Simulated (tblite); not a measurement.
# Molecular dynamics of C$_{4}$H$_{2}$F$_{2}$ (part 1 of 2)

- system: C$_{4}$H$_{2}$F$_{2}$
- method: GFN2-xTB Langevin dynamics, gas phase (tblite 0.8.0)

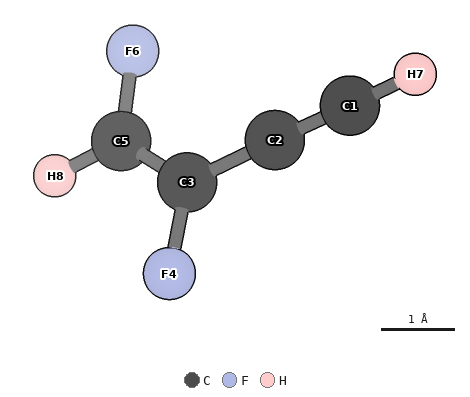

Figure 1. The starting structure (ball-and-stick view, seen at a tilt; atoms are numbered from 1 in the order of the input).

Input
```
{"job": {"kind": "md", "xc": "GFN2-xTB", "basis": "xTB", "temperature": 600, "steps": 2000, "every": 50}, "charge": 0, "multiplicity": 1}
C      1.719908     1.035218     0.727190
C      0.869806     0.278663     0.344791
C     -0.110157    -0.632810    -0.100981
F      0.243322    -1.935209    -0.086636
C     -1.335384    -0.327898    -0.528726
F     -1.768872     0.933723    -0.575035
H      2.450419     1.711404     1.058760
H     -2.059985    -1.053679    -0.863928
```

The first line tells a small driver script what to run in tblite; the rest is the geometry in Å.

Machine: 1 CPU thread, shared host.

Command:
```bash
OMP_NUM_THREADS=1 python <driver script> task.json out
```

Output
```
t/fs     T/K      E/eV
    0.0   468.1   -515.31330
   25.0   365.4   -515.06604
   50.0   431.6   -514.83456
   75.0   415.8   -514.75856
  100.0   476.3   -514.78782
  125.0   381.8   -514.75931
  150.0   576.4   -514.92858
  175.0   236.4   -514.68137
  200.0   498.5   -514.73568
  225.0   595.4   -514.89514
  250.0   644.9   -514.88070
  275.0   439.9   -514.78622
  300.0   572.5   -514.72854
  325.0   525.0   -514.83381
  350.0   602.0   -514.72000
  375.0   779.3   -514.98732
  400.0   806.8   -515.03588
  425.0   629.2   -515.02974
  450.0   518.9   -515.01350
  475.0   566.9   -514.99952
  500.0   449.1   -514.95249
  525.0   543.8   -515.14758
  550.0   510.2   -514.73348
  575.0   630.0   -514.90615
  600.0   696.0   -514.60971
  625.0   775.6   -514.80479
  650.0   656.0   -514.84232
  675.0   522.4   -514.72756
  700.0   464.4   -514.95064
  725.0   299.6   -515.09688
  750.0   403.3   -515.19098
  775.0   288.0   -515.12010
  800.0   316.0   -515.14396
  825.0   291.4   -515.09399
  850.0   294.5   -514.96680
  875.0   308.5   -515.04378
  900.0   525.7   -515.22071
  925.0   432.8   -515.13265
  950.0   266.8   -515.09013
  975.0   417.3   -515.06847
 1000.0   395.9   -514.93897
```

Trajectory as extended XYZ (Å, eV, eV/Å), 41 frames, from step=0 to step=40
```
8
Properties=species:S:1:pos:R:3:forces:R:3 step=0 time_fs=0.0 energy=-515.31330 temperature=468.1
C     1.7199    1.0352    0.7272    0.0008   0.0009   0.0014
C     0.8698    0.2787    0.3448   -0.0024   0.0059  -0.0011
C    -0.1102   -0.6328   -0.1010   -0.0011  -0.0003   0.0006
F     0.2433   -1.9352   -0.0866   -0.0015  -0.0008  -0.0024
C    -1.3354   -0.3279   -0.5287   -0.0016  -0.0035   0.0003
F    -1.7689    0.9337   -0.5750    0.0063  -0.0010   0.0003
H     2.4504    1.7114    1.0588    0.0032   0.0010   0.0012
H    -2.0600   -1.0537   -0.8639   -0.0037  -0.0022  -0.0004
8
Properties=species:S:1:pos:R:3:forces:R:3 step=1 time_fs=25.0 energy=-515.06604 temperature=365.4
C     1.7071    0.9931    0.7549    1.0318   0.6052   0.5088
C     0.8296    0.2991    0.3089   -0.1456  -0.2045   0.0750
C    -0.1687   -0.6230   -0.1376    1.7701  -1.3053   0.7159
F     0.2174   -1.9329   -0.1065    0.0869   0.3516  -0.0406
C    -1.4176   -0.3708   -0.4344   -1.1924   0.7936  -1.0517
F    -1.7003    0.9289   -0.4733   -0.7243   0.8860   0.0307
H     2.5332    1.6024    1.1724   -1.4454  -0.9366  -0.7707
H    -2.2340   -0.9410   -0.8876    0.6190  -0.1901   0.5326
8
Properties=species:S:1:pos:R:3:forces:R:3 step=2 time_fs=50.0 energy=-514.83456 temperature=431.6
C     1.7256    0.9274    0.6531   -1.5118  -1.5748  -0.5376
C     0.8654    0.2163    0.2374   -0.0660  -0.1735  -0.2887
C    -0.1426   -0.6971   -0.0727   -0.3876   1.3726   0.1638
F     0.2164   -1.9566    0.0431   -0.3489  -1.0950  -0.2786
C    -1.3647   -0.2511   -0.3743   -2.0536   0.1380   1.0681
F    -1.7591    1.0775   -0.2703    1.0375  -1.4443  -0.3493
H     2.3626    1.6473    0.8185    2.5524   2.5811   0.8530
H    -2.2855   -0.8639   -0.3020    0.7780   0.1959  -0.6307
8
Properties=species:S:1:pos:R:3:forces:R:3 step=3 time_fs=75.0 energy=-514.75856 temperature=415.8
C     1.7408    1.0391    0.4335    3.1025   1.0044   0.3609
C     0.9706    0.1887    0.0805   -2.0273  -0.9115   0.6483
C    -0.2168   -0.6583    0.0565   -1.6942   1.4652  -0.4302
F    -0.0099   -1.9597    0.1935    0.3319  -0.7070  -0.1246
C    -1.5388   -0.2465   -0.0483    2.5320   0.1965  -0.3881
F    -1.6998    1.0926   -0.0806   -0.3549  -0.1842  -0.1144
H     2.7560    1.5509    0.6187   -2.5710  -0.9437  -0.5346
H    -2.4461   -0.7943   -0.3245    0.6811   0.0804   0.5827
8
Properties=species:S:1:pos:R:3:forces:R:3 step=4 time_fs=100.0 energy=-514.78782 temperature=476.3
C     1.8199    0.9719    0.2365   -3.0661  -2.9531  -0.4474
C     0.8784    0.2071    0.0801    2.6500   1.0831   0.1831
C    -0.1759   -0.6799    0.1522   -1.8421   1.3142  -0.0794
F    -0.1375   -1.9831    0.2946    0.7702  -1.2500   0.2469
C    -1.4183   -0.1620    0.1665    0.1389   0.5641   0.0964
F    -1.7559    1.1195   -0.0513    0.5437  -0.1204   0.0647
H     2.2494    1.8646    0.1870    1.7461   2.2067   0.0110
H    -2.2508   -0.6998    0.5154   -0.9406  -0.8446  -0.0754
8
Properties=species:S:1:pos:R:3:forces:R:3 step=5 time_fs=125.0 energy=-514.75931 temperature=381.8
C     1.7809    0.9791    0.0543    4.7582   2.0759   0.1743
C     0.9795    0.1223    0.1113   -4.2637  -2.7974   0.4779
C    -0.2874   -0.6098    0.2591    4.4857  -1.2710  -0.3478
F    -0.0831   -1.9571    0.3871   -0.2740   0.6778   0.2398
C    -1.4710   -0.1187    0.2888   -3.6719   0.8980  -1.1115
F    -1.6989    1.1408   -0.1290    0.0793   0.0803   0.5496
H     2.8481    1.2781    0.1242   -1.8572   0.1117  -0.3343
H    -2.4228   -0.6841    0.2908    0.7435   0.2247   0.3520
8
Properties=species:S:1:pos:R:3:forces:R:3 step=6 time_fs=150.0 energy=-514.92858 temperature=576.4
C     1.8865    0.8770   -0.1292   -3.9567  -3.1223   1.1034
C     0.9043    0.1937    0.1452    1.4554   1.0032  -1.2041
C    -0.2433   -0.6368    0.1541   -0.8596  -0.3801   0.8643
F    -0.0421   -1.9542    0.4916   -0.2903   0.8446  -0.5136
C    -1.5105   -0.1542    0.0009    1.3446  -0.0514   0.8188
F    -1.6036    1.1885   -0.0992   -0.3230  -0.3456  -0.2883
H     2.4604    1.6474   -0.3660    2.0506   1.9671  -0.4320
H    -2.4688   -0.6514    0.1682    0.5789   0.0846  -0.3485
8
Properties=species:S:1:pos:R:3:forces:R:3 step=7 time_fs=175.0 energy=-514.68137 temperature=236.4
C     1.8464    0.8354   -0.2627    0.8121  -0.1688   0.7685
C     0.8620    0.1771    0.0486    4.2504   1.8336  -0.2134
C    -0.2082   -0.6269    0.2510   -3.7609   0.6928  -1.2572
F    -0.1622   -1.9327    0.4718    0.5159  -0.6635   0.0526
C    -1.4317   -0.1103   -0.1268    2.4751  -1.3526   1.2647
F    -1.6145    1.1812   -0.1240   -0.3781   1.1473  -0.4715
H     2.8594    1.3495   -0.3099   -2.4135  -0.9268  -0.1132
H    -2.2452   -0.7414   -0.2734   -1.5010  -0.5621  -0.0307
8
Properties=species:S:1:pos:R:3:forces:R:3 step=8 time_fs=200.0 energy=-514.73568 temperature=498.5
C     1.8830    0.7534   -0.2300    0.5828   0.7580  -0.2328
C     1.0666   -0.0248    0.0750   -5.0263  -2.5439   0.3511
C    -0.2342   -0.6776    0.1282   -1.1996   1.4978   0.2171
F    -0.1588   -1.9518    0.4766   -0.1215  -1.0390   0.1350
C    -1.5204   -0.1655   -0.0435    3.9874   0.2343   0.3489
F    -1.6114    1.1658   -0.3135   -0.4953  -1.0628   0.1047
H     2.6127    1.3368   -0.5315    2.7059   1.9182  -0.7204
H    -2.3739   -0.7811    0.1285   -0.4335   0.2375  -0.2036
8
Properties=species:S:1:pos:R:3:forces:R:3 step=9 time_fs=225.0 energy=-514.89514 temperature=595.4
C     1.9308    0.7316   -0.2353    2.2839   1.1112   0.1623
C     0.9561    0.0575   -0.1455   -1.7729  -2.2578   0.3493
C    -0.2377   -0.7711    0.1084    2.7388   2.1207  -0.6110
F    -0.1469   -2.0145    0.5294    0.3867  -0.5489   0.2592
C    -1.3809   -0.1514    0.1210   -3.9519   0.6812  -0.1584
F    -1.6718    1.0679   -0.4460    0.7130  -1.2114   0.8266
H     2.8811    1.2695   -0.1997   -1.3396  -0.5172  -0.2606
H    -2.3194   -0.6606    0.4916    0.9419   0.6222  -0.5673
8
Properties=species:S:1:pos:R:3:forces:R:3 step=10 time_fs=250.0 energy=-514.88070 temperature=644.9
C     1.9418    0.6534   -0.1847   -4.6036  -2.7813  -0.0834
C     0.8767    0.0123   -0.2138    3.8120   2.5185   0.3647
C    -0.2411   -0.7138    0.1950    2.2859  -1.4958   0.0177
F     0.0186   -1.9552    0.6010    0.3867  -1.0104   0.6000
C    -1.4738   -0.3466    0.1826   -1.0316   1.6644  -0.9810
F    -1.7155    0.8061   -0.4127   -0.7144   1.4023  -0.2704
H     2.7314    1.2163   -0.4726    1.3978   0.8773  -0.3494
H    -2.3331   -0.8448    0.4413   -1.5327  -1.1751   0.7018
8
Properties=species:S:1:pos:R:3:forces:R:3 step=11 time_fs=275.0 energy=-514.78622 temperature=439.9
C     1.9696    0.5744   -0.1899    4.2210   2.6578  -0.1891
C     0.9134    0.0476   -0.1288   -2.8918  -1.8588   0.6085
C    -0.2148   -0.7964    0.2098    0.3650  -0.0718  -0.3830
F     0.2599   -2.0463    0.7210   -1.4408   1.9839  -0.7877
C    -1.5339   -0.4874    0.0211    1.9096  -0.5618   1.1050
F    -1.9467    0.7054   -0.4118    0.4086  -0.1212  -0.1403
H     2.9314    1.2067   -0.2358   -2.3555  -1.5603  -0.0386
H    -2.3342   -1.0362    0.4746   -0.2161  -0.4677  -0.1747
8
Properties=species:S:1:pos:R:3:forces:R:3 step=12 time_fs=300.0 energy=-514.72854 temperature=572.5
C     1.9634    0.5670   -0.1578   -3.2770  -1.7012   0.5699
C     0.8777    0.0569    0.0459    2.8641   2.1582  -0.6937
C    -0.1563   -0.8103    0.1289   -1.8550  -1.5570   1.0214
F     0.2089   -1.9952    0.6381    0.5438  -1.3144   0.0922
C    -1.4835   -0.6889    0.0279    0.0323  -3.1656  -0.5688
F    -1.9784    0.4303   -0.3456   -1.5330   2.0181  -0.7759
H     2.7612    1.1480   -0.2660    2.1861   1.4768  -0.2809
H    -2.1450   -1.6549   -0.0932    1.0387   2.0849   0.6358
8
Properties=species:S:1:pos:R:3:forces:R:3 step=13 time_fs=325.0 energy=-514.83381 temperature=525.0
C     1.9809    0.6930   -0.1254   -0.1333  -0.6986   0.4084
C     0.8967    0.1328    0.0206    2.2541  -0.0317  -0.1934
C    -0.1052   -0.8624    0.2292    0.7990  -0.2421  -0.7051
F     0.3203   -2.1630    0.4916    0.1184   1.3075   0.1790
C    -1.4044   -0.8086   -0.0275   -1.0448   0.1981   1.0107
F    -2.0800    0.2810   -0.3937    0.2800   0.1528  -0.0401
H     3.0275    1.1031   -0.1654   -2.2823  -0.4315  -0.0369
H    -2.0634   -1.5512    0.4134    0.0088  -0.2544  -0.6227
8
Properties=species:S:1:pos:R:3:forces:R:3 step=14 time_fs=350.0 energy=-514.72000 temperature=602.0
C     1.8189    0.7882   -0.0410   -0.1590  -0.5772  -0.0169
C     0.9667   -0.0181    0.0370   -2.7317  -0.8272   0.0978
C    -0.0990   -0.9261    0.0506    0.7398  -0.8639   0.4154
F     0.4660   -2.1503    0.3753   -1.2114   0.0798  -0.3692
C    -1.4220   -0.8280   -0.1314    0.9537   1.4120  -0.5339
F    -2.1383    0.2844   -0.4482    1.0178  -0.4515   0.3500
H     2.3452    1.6066   -0.0733    2.5557   2.9146  -0.1453
H    -1.9749   -1.6720   -0.3449   -1.1649  -1.6867   0.2022
8
Properties=species:S:1:pos:R:3:forces:R:3 step=15 time_fs=375.0 energy=-514.98732 temperature=779.3
C     1.6581    0.9509    0.0089    1.6191   0.2199   0.7510
C     0.7842    0.1118   -0.0147    1.9626   0.9887   0.0821
C    -0.0723   -0.9636   -0.0901   -1.1016  -1.2199   0.2388
F     0.3518   -2.2280    0.2505    0.3837   0.7888  -0.3007
C    -1.3704   -0.9120   -0.3770   -0.5858   0.1521   0.3286
F    -1.9974    0.2635   -0.5529    0.0546  -0.4987  -0.2200
H     2.6006    1.5336    0.2333   -2.2075  -0.8272  -0.6597
H    -1.9863   -1.8064   -0.3258   -0.1251   0.3964  -0.2201
8
Properties=species:S:1:pos:R:3:forces:R:3 step=16 time_fs=400.0 energy=-515.03588 temperature=806.8
C     1.5488    1.0078    0.0076   -2.7906  -3.4549  -0.3954
C     0.7778    0.0584   -0.0997    0.9507   0.9186   0.0056
C    -0.1202   -1.0611   -0.2453    1.2832  -0.3886   0.6058
F     0.3240   -2.3279   -0.0013    0.3823   0.5538  -0.0825
C    -1.3938   -0.9830   -0.5854   -1.2054   0.9027   0.0242
F    -1.8606    0.2926   -0.7251   -0.3817  -0.9487  -0.2297
H     2.0315    1.8903   -0.0908    1.0228   1.3704   0.1047
H    -2.1274   -1.8198   -0.6636    0.7387   1.0468  -0.0326
8
Properties=species:S:1:pos:R:3:forces:R:3 step=17 time_fs=425.0 energy=-515.02974 temperature=629.2
C     1.3223    0.9362   -0.1469    2.5989   3.2529   0.3281
C     0.7896   -0.1136   -0.1195   -1.3918  -1.1775   0.1084
C    -0.1508   -1.1187   -0.3345    1.5173  -0.5294   0.2383
F     0.4185   -2.3355   -0.1881   -0.7045  -0.3613  -0.1020
C    -1.3733   -0.9464   -0.7709   -1.3762   0.5596  -0.7994
F    -1.9373    0.2770   -0.9816    0.5897  -0.8979   0.2921
H     2.0475    1.7276   -0.0357   -0.7442  -0.5879  -0.1581
H    -1.9759   -1.7561   -1.1208   -0.4892  -0.2584   0.0925
8
Properties=species:S:1:pos:R:3:forces:R:3 step=18 time_fs=450.0 energy=-515.01350 temperature=518.9
C     1.3542    1.0146   -0.2021   -1.9061  -3.1778  -0.3414
C     0.6797   -0.0210   -0.2491    0.9639   1.3620  -0.5831
C    -0.1799   -1.2111   -0.5095    2.7065   2.2711   1.0439
F     0.4032   -2.3995   -0.3570   -0.1029  -0.1047   0.0555
C    -1.4282   -1.0670   -0.8560   -1.8450   1.3059  -0.5521
F    -1.9748    0.1810   -1.0630    0.5896  -1.1148   0.3120
H     1.9872    1.8553   -0.2506   -0.1661  -0.1092   0.2489
H    -2.1518   -1.8335   -1.0055   -0.2398  -0.4325  -0.1836
8
Properties=species:S:1:pos:R:3:forces:R:3 step=19 time_fs=475.0 energy=-514.99952 temperature=566.9
C     1.3215    0.9194   -0.2909   -1.3997  -1.1886  -0.3530
C     0.4677    0.0863   -0.5452    1.6371  -0.5549   0.8364
C    -0.2116   -1.1956   -0.5997   -1.3317   2.6149  -0.6843
F     0.3902   -2.3389   -0.4666    1.2792  -1.1696   0.3635
C    -1.5243   -1.1909   -0.8522   -0.1277  -2.3768  -0.0477
F    -2.1608   -0.0868   -1.0666   -1.0094   1.7737  -0.2296
H     1.9229    1.7499   -0.0833    0.0213   0.2026  -0.1258
H    -2.2059   -2.0761   -0.9590    0.9310   0.6987   0.2406
8
Properties=species:S:1:pos:R:3:forces:R:3 step=20 time_fs=500.0 energy=-514.95249 temperature=449.1
C     1.1950    0.8574   -0.4767    2.2486   2.5457   0.3904
C     0.4877   -0.0601   -0.6486   -2.0126  -2.0160  -0.4646
C    -0.3062   -1.2075   -0.6605   -3.3672   0.6974  -0.3465
F     0.4389   -2.2957   -0.5115   -0.3203  -1.0462   0.1819
C    -1.7067   -1.2122   -0.7501    4.5362  -2.1892   0.5735
F    -2.3864   -0.1567   -1.0178   -0.9856   1.7130  -0.2362
H     1.9166    1.6014   -0.3859    0.1233   0.4334   0.0192
H    -2.2576   -2.1262   -0.6254   -0.2224  -0.1380  -0.1177
8
Properties=species:S:1:pos:R:3:forces:R:3 step=21 time_fs=525.0 energy=-515.14758 temperature=543.8
C     1.1934    0.9071   -0.6303   -1.6874  -2.1160   0.0191
C     0.4171   -0.0400   -0.6750    1.2783   1.7995   0.0123
C    -0.3659   -1.2170   -0.7165    0.1836  -0.5377   0.4970
F     0.4379   -2.3429   -0.5792   -1.1126   0.6816  -0.2941
C    -1.7159   -1.3117   -0.7096    1.9651   1.6271  -0.1590
F    -2.4193   -0.1575   -0.7668    0.0929  -0.6828  -0.0175
H     1.8396    1.7158   -0.4936    0.0747   0.1872  -0.0930
H    -2.2558   -2.2032   -0.7188   -0.7946  -0.9590   0.0351
```

The tblite run behind this (8 atoms in its input) took 16 s of wall time on one thread of Intel Xeon at 2.5 GHz, with a peak memory of 0.18 GiB. The machine was shared with other jobs, which can slow a run.
